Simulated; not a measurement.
# Electronic density of states of amorphous 96SiO₂-4P₂O₅ (mol %) by PBEsol, PBE, r²SCAN and HSE06

Amorphous 96SiO₂-4P₂O₅ (mol %). The cell has 88 atoms. It was melted and quenched with a classical force field, then relaxed with PBE. The same atoms were then run with PBEsol, PBE, r²SCAN and HSE06, each at the Γ point alone. Each curve has its zero at its own highest filled level.

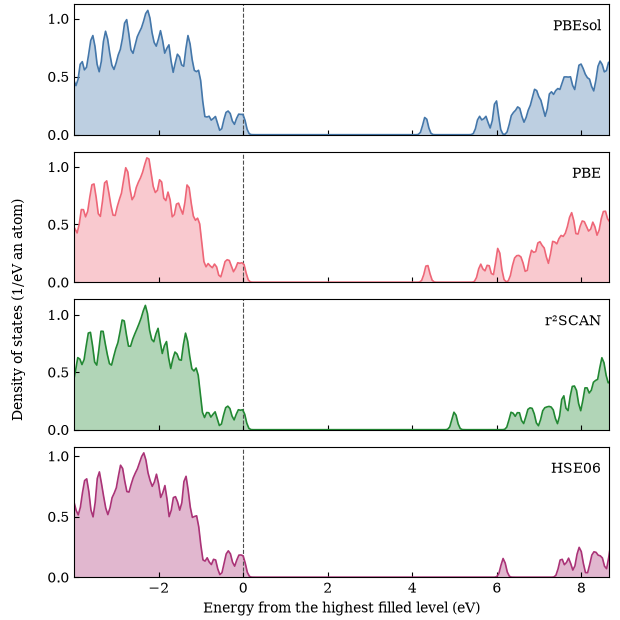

```
functional  gap (eV)
    PBEsol      4.31
       PBE      4.35
    r²SCAN      5.00
     HSE06      6.15
```

The lone PBEsol peak at 4.3 eV is a single level: the Γ point catches only the bottom of that band here and with the other functionals, and more k-points would fill the empty stretch above it. From PBEsol to HSE06 the gap grows by 1.84 eV, from 4.31 to 6.15 eV.

Unless a measurement is named, the values are calculated.

What the underlying runs cost (SCF and DOS, Si27P2O59, 88 atoms, k-mesh 1×1×1), all on 4 threads of AMD EPYC 9R14 (Zen 4), shared host:

| level | cutoff | wall time |
| --- | --- | --- |
| PBE | 420 eV | 11 s |
| HSE06 | 420 eV | 2.4 min |
| r2SCAN | 500 eV | 24 s |
| PBEsol | 420 eV | 10 s |
